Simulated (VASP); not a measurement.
**Run report: AlGaN2, geometry relaxation (part 1 of 6)**

- system: AlGaN2 (4 atoms in the cell)
- method: Kohn-Sham DFT of a periodic cell, PBE, VASP PAW PBE potentials, recommended, no spin polarisation (VASP 6.6.1)

The structure was built on a prototype by a generator; it need not be a known phase. The run did not end well.

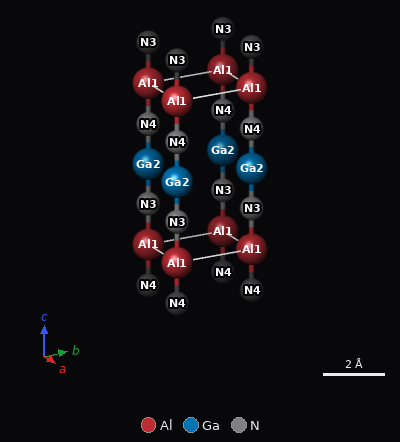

*The structure as given in the input (ball-and-stick view of the cell of the calculation, seen slightly off an axis; neighbours outside the cell are drawn fainter; atoms are numbered from 1 in the order of the input).*

Near neighbours in the crystal (not all of them lie inside the picture): Al has 2 N at 1.38 Å; Ga has 2 N at 1.34 Å; N has 1 Al at 1.38 Å and 1 Ga at 1.34 Å.

## INCAR
```
PREC = Normal
ENCUT = 520
EDIFF = 1E-4
ISMEAR = 0
SIGMA = 0.15
LREAL = F
LASPH = T
NELM = 60
ALGO = Fast
ISIF = 3
LWAVE = F
LCHARG = F
GGA = PE
IBRION = 2
NSW = 24
EDIFFG = -0.08
```

## KPOINTS
```
Automatic mesh
0
Gamma
  5 5 3
```

## POSCAR
```
AlGaN2
1.0
    3.5444114000      0.0000000000      0.0000000000
   -1.7722057000      3.0695503200      0.0000000000
    0.0000000000      0.0000000000      5.4447066700
Al Ga N
1 1 2
Direct
    0.0000000000      0.0000000000      0.0000000000
    0.0000000000      0.0000000000      0.5000000000
    0.0000000000      0.0000000000      0.2531556200
    0.0000000000      0.0000000000      0.7468443800
```

Launched with:
```bash
cat potpaw_PBE.64/Al/POTCAR potpaw_PBE.64/Ga_d/POTCAR potpaw_PBE.64/N/POTCAR > POTCAR
mpirun -np 1 vasp_std > vasp.out
```

## OSZICAR
```
N       E                     dE             d eps       ncg     rms          rms(c)
DAV:   1     0.226499271587E+03    0.22650E+03   -0.13221E+04   340   0.202E+03
DAV:   2     0.796629558040E+00   -0.22570E+03   -0.21887E+03   444   0.430E+02
DAV:   3    -0.208811709257E+02   -0.21678E+02   -0.21592E+02   359   0.138E+02
DAV:   4    -0.215370527067E+02   -0.65588E+00   -0.65556E+00   457   0.272E+01
DAV:   5    -0.215509339058E+02   -0.13881E-01   -0.13878E-01   438   0.323E+00    0.218E+01
RMM:   6    -0.548380187504E+01    0.16067E+02   -0.39322E+01   402   0.419E+01    0.611E+00
RMM:   7    -0.582469112187E+01   -0.34089E+00   -0.10561E+01   418   0.219E+01    0.463E+00
RMM:   8    -0.574366546641E+01    0.81026E-01   -0.85126E-01   399   0.765E+00    0.137E+00
RMM:   9    -0.570978668413E+01    0.33879E-01   -0.18987E-01   449   0.345E+00    0.651E-01
RMM:  10    -0.570857441279E+01    0.12123E-02   -0.14252E-01   418   0.244E+00    0.444E-01
RMM:  11    -0.570652460918E+01    0.20498E-02   -0.14614E-02   441   0.130E+00    0.255E-01
RMM:  12    -0.570632204762E+01    0.20256E-03   -0.40445E-03   374   0.551E-01    0.979E-02
RMM:  13    -0.570637424848E+01   -0.52201E-04   -0.65685E-04   318   0.257E-01
   1 F= -.57063742E+01 E0= -.57063742E+01  d E =-.570637E+01
       N       E                     dE             d eps       ncg     rms          rms(c)
DAV:   1    -0.608401730567E+03   -0.60270E+03   -0.11711E+04   477   0.156E+03    0.856E+01
RMM:   2     0.690791622827E+02    0.67748E+03   -0.59481E+02   470   0.218E+02    0.477E+01
RMM:   3     0.409371673489E+03    0.34029E+03   -0.25798E+02   572   0.205E+02    0.149E+01
RMM:   4     0.489918046009E+03    0.80546E+02   -0.10078E+02   579   0.147E+02    0.115E+01
RMM:   5     0.524246009643E+03    0.34328E+02   -0.50302E+01   588   0.109E+02    0.817E+00
RMM:   6     0.576603724984E+03    0.52358E+02    0.13129E+01   596   0.104E+02    0.573E+00
RMM:   7     0.637871192953E+03    0.61267E+02    0.96219E+01   592   0.122E+02    0.837E+00
RMM:   8     0.646254933759E+03    0.83837E+01    0.65048E+01   599   0.107E+02    0.540E+00
RMM:   9     0.661926284040E+03    0.15671E+02    0.65532E+01   595   0.121E+02    0.325E+00
RMM:  10     0.664237718033E+03    0.23114E+01    0.18319E+01   596   0.113E+02    0.194E+00
RMM:  11     0.663896904052E+03   -0.34081E+00   -0.17236E+00   594   0.108E+02    0.232E+00
RMM:  12     0.664242193873E+03    0.34529E+00   -0.14288E+01   591   0.102E+02    0.308E+00
RMM:  13     0.662389953520E+03   -0.18522E+01   -0.22600E+01   594   0.982E+01    0.327E+00
RMM:  14     0.658884771753E+03   -0.35052E+01   -0.35084E+01   594   0.943E+01    0.386E+00
RMM:  15     0.655998975084E+03   -0.28858E+01   -0.30489E+01   594   0.912E+01    0.475E+00
RMM:  16     0.653496165543E+03   -0.25028E+01   -0.25858E+01   590   0.877E+01    0.558E+00
RMM:  17     0.652173742042E+03   -0.13224E+01   -0.12538E+01   593   0.852E+01    0.554E+00
RMM:  18     0.651827672925E+03   -0.34607E+00   -0.79134E+00   577   0.831E+01    0.351E+00
RMM:  19     0.651474950057E+03   -0.35272E+00   -0.41394E+00   594   0.806E+01    0.343E+00
RMM:  20     0.650979331163E+03   -0.49562E+00   -0.43684E+00   592   0.781E+01    0.362E+00
RMM:  21     0.651340588599E+03    0.36126E+00    0.14437E+00   594   0.756E+01    0.410E+00
RMM:  22     0.651647598163E+03    0.30701E+00   -0.15417E+00   594   0.727E+01    0.427E+00
RMM:  23     0.652238273553E+03    0.59068E+00    0.21805E+00   594   0.705E+01    0.412E+00
RMM:  24     0.652612939013E+03    0.37467E+00    0.21299E+00   594   0.686E+01    0.413E+00
RMM:  25     0.652672671158E+03    0.59732E-01    0.98408E-01   592   0.670E+01    0.450E+00
RMM:  26     0.653807770685E+03    0.11351E+01    0.38998E+00   586   0.648E+01    0.418E+00
RMM:  27     0.654222611083E+03    0.41484E+00    0.27084E+00   594   0.632E+01    0.429E+00
RMM:  28     0.654552349148E+03    0.32974E+00    0.13521E+00   588   0.616E+01    0.421E+00
RMM:  29     0.654651295391E+03    0.98946E-01    0.84505E-01   587   0.603E+01    0.451E+00
RMM:  30     0.654806896595E+03    0.15560E+00    0.69480E-02   592   0.591E+01    0.449E+00
RMM:  31     0.654881675643E+03    0.74779E-01    0.59509E-01   573   0.578E+01    0.479E+00
RMM:  32     0.655030618949E+03    0.14894E+00    0.42980E-01   590   0.568E+01    0.495E+00
RMM:  33     0.655163958042E+03    0.13334E+00    0.54834E-01   575   0.556E+01    0.527E+00
RMM:  34     0.654976311249E+03   -0.18765E+00   -0.13352E+00   571   0.548E+01    0.548E+00
RMM:  35     0.655146455797E+03    0.17014E+00    0.16897E+00   567   0.533E+01    0.626E+00
RMM:  36     0.655263721861E+03    0.11727E+00    0.11174E+00   572   0.523E+01    0.665E+00
RMM:  37     0.655405492671E+03    0.14177E+00    0.94311E-01   569   0.513E+01    0.695E+00
RMM:  38     0.655302411255E+03   -0.10308E+00   -0.11285E+00   569   0.504E+01    0.703E+00
RMM:  39     0.655495939153E+03    0.19353E+00    0.19166E+00   567   0.495E+01    0.771E+00
RMM:  40     0.655507365253E+03    0.11426E-01    0.40041E-02   567   0.487E+01    0.793E+00
RMM:  41     0.655595432108E+03    0.88067E-01    0.80139E-01   567   0.479E+01    0.833E+00
RMM:  42     0.655479135521E+03   -0.11630E+00   -0.12212E+00   567   0.471E+01    0.809E+00
RMM:  43     0.655752804710E+03    0.27367E+00    0.14312E+00   584   0.462E+01    0.848E+00
RMM:  44     0.656191506939E+03    0.43870E+00    0.26486E+00   583   0.454E+01    0.915E+00
RMM:  45     0.656355671143E+03    0.16416E+00    0.12294E+00   577   0.448E+01    0.971E+00
RMM:  46     0.656481046634E+03    0.12538E+00    0.54320E-01   578   0.440E+01    0.962E+00
RMM:  47     0.656673492165E+03    0.19245E+00    0.77561E-01   568   0.433E+01    0.100E+01
RMM:  48     0.656984870767E+03    0.31138E+00    0.14527E+00   581   0.426E+01    0.102E+01
RMM:  49     0.657384478453E+03    0.39961E+00    0.14947E+00   588   0.420E+01    0.104E+01
RMM:  50     0.657357156065E+03   -0.27322E-01    0.49813E-01   567   0.414E+01    0.105E+01
RMM:  51     0.657526151124E+03    0.16900E+00    0.16828E+00   567   0.407E+01    0.109E+01
RMM:  52     0.658665648494E+03    0.11395E+01    0.47406E+00   585   0.402E+01    0.110E+01
RMM:  53     0.658587590632E+03   -0.78058E-01   -0.12478E+00   574   0.397E+01    0.108E+01
RMM:  54     0.658873822166E+03    0.28623E+00    0.21023E+00   579   0.390E+01    0.110E+01
RMM:  55     0.658806702588E+03   -0.67120E-01    0.64896E-01   567   0.385E+01    0.119E+01
RMM:  56     0.658942887377E+03    0.13618E+00    0.92008E-01   567   0.380E+01    0.120E+01
RMM:  57     0.662110375903E+03    0.31675E+01    0.72135E+00   578   0.392E+01    0.116E+01
RMM:  58     0.662004078970E+03   -0.10630E+00   -0.11121E+00   593   0.381E+01    0.110E+01
RMM:  59     0.662195767718E+03    0.19169E+00    0.12771E+00   593   0.369E+01    0.116E+01
RMM:  60     0.662464711078E+03    0.26894E+00    0.20005E+00   589   0.363E+01
   2 F= 0.66246471E+03 E0= 0.66246683E+03  d E =0.668171E+03
       N       E                     dE             d eps       ncg     rms          rms(c)
DAV:   1    -0.110644155938E+04   -0.17686E+04   -0.18160E+04   553   0.409E+02    0.176E+02
RMM:   2     0.355066470867E+02    0.11419E+04   -0.10040E+03   561   0.433E+02    0.722E+01
RMM:   3     0.843414897050E+03    0.80791E+03   -0.89957E+01   563   0.486E+02    0.411E+01
RMM:   4     0.104719250203E+04    0.20378E+03    0.18223E+02   600   0.287E+02    0.111E+01
RMM:   5     0.111603775118E+04    0.68845E+02    0.36123E+02   598   0.293E+02    0.641E+00
RMM:   6     0.114676620265E+04    0.30728E+02    0.20903E+02   608   0.270E+02    0.899E+00
RMM:   7     0.115725574690E+04    0.10490E+02    0.95751E+01   602   0.264E+02    0.108E+01
RMM:   8     0.117531237389E+04    0.18057E+02    0.22680E+02   598   0.269E+02    0.114E+01
RMM:   9     0.117091818911E+04   -0.43942E+01    0.52463E+01   606   0.251E+02    0.146E+01
RMM:  10     0.117976773281E+04    0.88495E+01    0.68996E+01   595   0.240E+02    0.751E+00
RMM:  11     0.117906853927E+04   -0.69919E+00   -0.12844E+01   596   0.233E+02    0.701E+00
RMM:  12     0.117793978049E+04   -0.11288E+01   -0.27168E+01   600   0.227E+02    0.687E+00
RMM:  13     0.117470157018E+04   -0.32382E+01   -0.32189E+01   599   0.223E+02    0.864E+00
RMM:  14     0.117159448068E+04   -0.31071E+01   -0.24979E+01   600   0.216E+02    0.969E+00
RMM:  15     0.116874586285E+04   -0.28486E+01   -0.25470E+01   598   0.214E+02    0.128E+01
RMM:  16     0.116727028503E+04   -0.14756E+01   -0.13326E+01   597   0.208E+02    0.132E+01
RMM:  17     0.116445079867E+04   -0.28195E+01   -0.23746E+01   597   0.204E+02    0.149E+01
RMM:  18     0.116342437126E+04   -0.10264E+01   -0.12214E+01   597   0.201E+02    0.161E+01
RMM:  19     0.116175165048E+04   -0.16727E+01   -0.21585E+01   598   0.200E+02    0.198E+01
RMM:  20     0.116207003836E+04    0.31839E+00   -0.78854E+00   597   0.201E+02    0.254E+01
RMM:  21     0.115939391136E+04   -0.26761E+01   -0.24352E+01   597   0.198E+02    0.273E+01
RMM:  22     0.115717910692E+04   -0.22148E+01   -0.22102E+01   598   0.195E+02    0.280E+01
RMM:  23     0.115564204195E+04   -0.15371E+01   -0.17797E+01   596   0.195E+02    0.290E+01
RMM:  24     0.115365837263E+04   -0.19837E+01   -0.20180E+01   596   0.192E+02    0.299E+01
RMM:  25     0.115162074308E+04   -0.20376E+01   -0.20817E+01   593   0.191E+02    0.289E+01
RMM:  26     0.114955436502E+04   -0.20664E+01   -0.17755E+01   597   0.188E+02    0.340E+01
RMM:  27     0.114761036533E+04   -0.19440E+01   -0.19845E+01   592   0.186E+02    0.331E+01
RMM:  28     0.114655818232E+04   -0.10522E+01   -0.14402E+01   594   0.186E+02    0.302E+01
RMM:  29     0.114516545281E+04   -0.13927E+01   -0.17648E+01   595   0.188E+02    0.251E+01
RMM:  30     0.114344040106E+04   -0.17251E+01   -0.17242E+01   598   0.187E+02    0.200E+01
RMM:  31     0.114176288038E+04   -0.16775E+01   -0.16597E+01   598   0.186E+02    0.206E+01
RMM:  32     0.114024852771E+04   -0.15144E+01   -0.15004E+01   596   0.184E+02    0.221E+01
RMM:  33     0.113865336896E+04   -0.15952E+01   -0.15935E+01   595   0.182E+02    0.248E+01
RMM:  34     0.113724261812E+04   -0.14108E+01   -0.13667E+01   594   0.181E+02    0.265E+01
RMM:  35     0.113577125286E+04   -0.14714E+01   -0.14656E+01   592   0.180E+02    0.262E+01
RMM:  36     0.113405010690E+04   -0.17211E+01   -0.16816E+01   591   0.178E+02    0.272E+01
RMM:  37     0.113281425697E+04   -0.12358E+01   -0.12473E+01   595   0.177E+02    0.271E+01
RMM:  38     0.113137733416E+04   -0.14369E+01   -0.15004E+01   589   0.175E+02    0.271E+01
RMM:  39     0.113017422522E+04   -0.12031E+01   -0.12303E+01   590   0.174E+02    0.267E+01
RMM:  40     0.112872734152E+04   -0.14469E+01   -0.14274E+01   594   0.172E+02    0.271E+01
RMM:  41     0.112757200399E+04   -0.11553E+01   -0.11715E+01   592   0.171E+02    0.274E+01
RMM:  42     0.112629286218E+04   -0.12791E+01   -0.12267E+01   591   0.170E+02    0.276E+01
RMM:  43     0.112538673215E+04   -0.90613E+00   -0.87395E+00   593   0.170E+02    0.275E+01
RMM:  44     0.112450129161E+04   -0.88544E+00   -0.91554E+00   595   0.168E+02    0.276E+01
RMM:  45     0.112370713157E+04   -0.79416E+00   -0.82463E+00   592   0.167E+02    0.280E+01
RMM:  46     0.112280111543E+04   -0.90602E+00   -0.10432E+01   593   0.166E+02    0.270E+01
RMM:  47     0.112206502213E+04   -0.73609E+00   -0.92003E+00   591   0.165E+02    0.232E+01
RMM:  48     0.112131231510E+04   -0.75271E+00   -0.80272E+00   595   0.163E+02    0.220E+01
RMM:  49     0.112053465759E+04   -0.77766E+00   -0.77623E+00   594   0.163E+02    0.225E+01
RMM:  50     0.111968593540E+04   -0.84872E+00   -0.89047E+00   593   0.161E+02    0.227E+01
RMM:  51     0.111893390348E+04   -0.75203E+00   -0.77299E+00   594   0.161E+02    0.231E+01
RMM:  52     0.111809702838E+04   -0.83688E+00   -0.81358E+00   591   0.159E+02    0.239E+01
RMM:  53     0.111734885104E+04   -0.74818E+00   -0.74652E+00   595   0.159E+02    0.243E+01
RMM:  54     0.111649857759E+04   -0.85027E+00   -0.85458E+00   594   0.158E+02    0.245E+01
RMM:  55     0.111577317433E+04   -0.72540E+00   -0.72583E+00   591   0.157E+02    0.250E+01
RMM:  56     0.111496406998E+04   -0.80910E+00   -0.80643E+00   591   0.156E+02    0.252E+01
RMM:  57     0.111511190130E+04    0.14783E+00   -0.20529E+00   592   0.155E+02    0.186E+01
RMM:  58     0.111428684631E+04   -0.82505E+00   -0.83050E+00   593   0.154E+02    0.185E+01
RMM:  59     0.111354443549E+04   -0.74241E+00   -0.76077E+00   592   0.154E+02    0.193E+01
RMM:  60     0.111272797738E+04   -0.81646E+00   -0.81651E+00   590   0.153E+02
   3 F= 0.11127280E+04 E0= 0.11127358E+04  d E =0.111843E+04
       N       E                     dE             d eps       ncg     rms          rms(c)
DAV:   1    -0.234044757422E+04   -0.34540E+04   -0.33790E+04   573   0.101E+03    0.114E+02
RMM:   2    -0.977837725893E+03    0.13626E+04   -0.91765E+02   544   0.256E+02    0.740E+01
RMM:   3     0.697205651070E+03    0.16750E+04    0.14977E+02   604   0.350E+02    0.660E+01
RMM:   4    -0.990904915823E+01   -0.70711E+03   -0.71515E+02   509   0.214E+02    0.832E+01
RMM:   5     0.134862653906E+04    0.13585E+04    0.56750E+02   599   0.264E+02    0.656E+01
RMM:   6     0.201701933389E+04    0.66839E+03    0.88320E+02   608   0.344E+02    0.166E+01
RMM:   7     0.216577067461E+04    0.14875E+03    0.10649E+03   602   0.358E+02    0.104E+01
RMM:   8     0.215355007088E+04   -0.12221E+02    0.20631E+02   604   0.316E+02    0.190E+01
RMM:   9     0.222090310560E+04    0.67353E+02    0.35224E+02   602   0.320E+02    0.968E+00
RMM:  10     0.227466893593E+04    0.53766E+02    0.46049E+02   600   0.331E+02    0.160E+00
RMM:  11     0.230568226689E+04    0.31013E+02    0.31053E+02   598   0.331E+02    0.216E+00
RMM:  12     0.232556307649E+04    0.19881E+02    0.19694E+02   596   0.333E+02    0.320E+00
RMM:  13     0.234019051830E+04    0.14627E+02    0.13139E+02   594   0.337E+02    0.401E+00
RMM:  14     0.234286670586E+04    0.26762E+01   -0.34845E-01   592   0.340E+02    0.337E+00
RMM:  15     0.233958116925E+04   -0.32855E+01   -0.69900E+01   592   0.339E+02    0.394E+00
RMM:  16     0.233495151987E+04   -0.46296E+01   -0.70716E+01   592   0.331E+02    0.795E+00
RMM:  17     0.232645074380E+04   -0.85008E+01   -0.97219E+01   592   0.325E+02    0.109E+01
RMM:  18     0.231294753975E+04   -0.13503E+02   -0.12561E+02   594   0.319E+02    0.138E+01
RMM:  19     0.229692067676E+04   -0.16027E+02   -0.16364E+02   592   0.315E+02    0.166E+01
RMM:  20     0.228178688784E+04   -0.15134E+02   -0.14688E+02   592   0.308E+02    0.192E+01
RMM:  21     0.226482929318E+04   -0.16958E+02   -0.15902E+02   592   0.299E+02    0.221E+01
RMM:  22     0.225011628163E+04   -0.14713E+02   -0.13625E+02   592   0.290E+02    0.246E+01
RMM:  23     0.223652755289E+04   -0.13589E+02   -0.12025E+02   592   0.281E+02    0.269E+01
RMM:  24     0.222415661095E+04   -0.12371E+02   -0.11373E+02   592   0.272E+02    0.288E+01
RMM:  25     0.221271308635E+04   -0.11444E+02   -0.10755E+02   592   0.263E+02    0.302E+01
RMM:  26     0.220349586343E+04   -0.92172E+01   -0.88074E+01   592   0.255E+02    0.312E+01
RMM:  27     0.219687115298E+04   -0.66247E+01   -0.62720E+01   592   0.247E+02    0.322E+01
RMM:  28     0.219094475868E+04   -0.59264E+01   -0.55076E+01   592   0.239E+02    0.329E+01
RMM:  29     0.218642057325E+04   -0.45242E+01   -0.37838E+01   592   0.234E+02    0.336E+01
RMM:  30     0.218234045533E+04   -0.40801E+01   -0.41082E+01   592   0.228E+02    0.340E+01
RMM:  31     0.217950555413E+04   -0.28349E+01   -0.27108E+01   592   0.223E+02    0.344E+01
RMM:  32     0.217710062877E+04   -0.24049E+01   -0.24595E+01   592   0.218E+02    0.348E+01
RMM:  33     0.217515606966E+04   -0.19446E+01   -0.18366E+01   592   0.214E+02    0.351E+01
RMM:  34     0.217378166103E+04   -0.13744E+01   -0.16381E+01   592   0.209E+02    0.353E+01
RMM:  35     0.217291661514E+04   -0.86505E+00   -0.30223E+00   592   0.205E+02    0.356E+01
RMM:  36     0.217212451234E+04   -0.79210E+00   -0.12506E+01   592   0.202E+02    0.356E+01
RMM:  37     0.217195620306E+04   -0.16831E+00   -0.58149E-01   592   0.198E+02    0.358E+01
RMM:  38     0.217161975429E+04   -0.33645E+00   -0.75637E-01   592   0.195E+02    0.360E+01
RMM:  39     0.217091107821E+04   -0.70868E+00   -0.12611E+01   590   0.191E+02    0.360E+01
RMM:  40     0.217112256036E+04    0.21148E+00    0.61155E-01   590   0.188E+02    0.361E+01
RMM:  41     0.217056713293E+04   -0.55543E+00   -0.73267E+00   592   0.185E+02    0.361E+01
RMM:  42     0.217046862956E+04   -0.98503E-01   -0.19088E+00   592   0.182E+02    0.361E+01
RMM:  43     0.217057584732E+04    0.10722E+00   -0.81919E-02   592   0.179E+02    0.362E+01
RMM:  44     0.217034648616E+04   -0.22936E+00    0.10475E+00   592   0.176E+02    0.362E+01
RMM:  45     0.217046804093E+04    0.12155E+00    0.49828E-01   592   0.173E+02    0.363E+01
RMM:  46     0.217054008882E+04    0.72048E-01   -0.41704E-02   591   0.171E+02    0.362E+01
RMM:  47     0.217226243693E+04    0.17223E+01   -0.10122E+01   591   0.168E+02    0.357E+01
RMM:  48     0.217377269236E+04    0.15103E+01    0.10141E+01   589   0.165E+02    0.357E+01
RMM:  49     0.217371316054E+04   -0.59532E-01    0.98440E+00   590   0.163E+02    0.359E+01
RMM:  50     0.217433337876E+04    0.62022E+00   -0.81405E+00   591   0.161E+02    0.356E+01
RMM:  51     0.217624644107E+04    0.19131E+01    0.26439E+00   591   0.159E+02    0.355E+01
RMM:  52     0.218106100113E+04    0.48146E+01   -0.10725E+01   592   0.158E+02    0.344E+01
RMM:  53     0.218390303014E+04    0.28420E+01   -0.97940E-01   591   0.154E+02    0.339E+01
RMM:  54     0.218371898075E+04   -0.18405E+00    0.90729E+00   590   0.151E+02    0.341E+01
RMM:  55     0.218352292669E+04   -0.19605E+00    0.43428E-01   591   0.149E+02    0.341E+01
```

Run time: the PBE cell relaxation behind this (4 atoms in its input) lasted 18 min of wall time on one MPI rank of Intel Xeon Platinum 8375C (Ice Lake). The host was shared with other jobs.
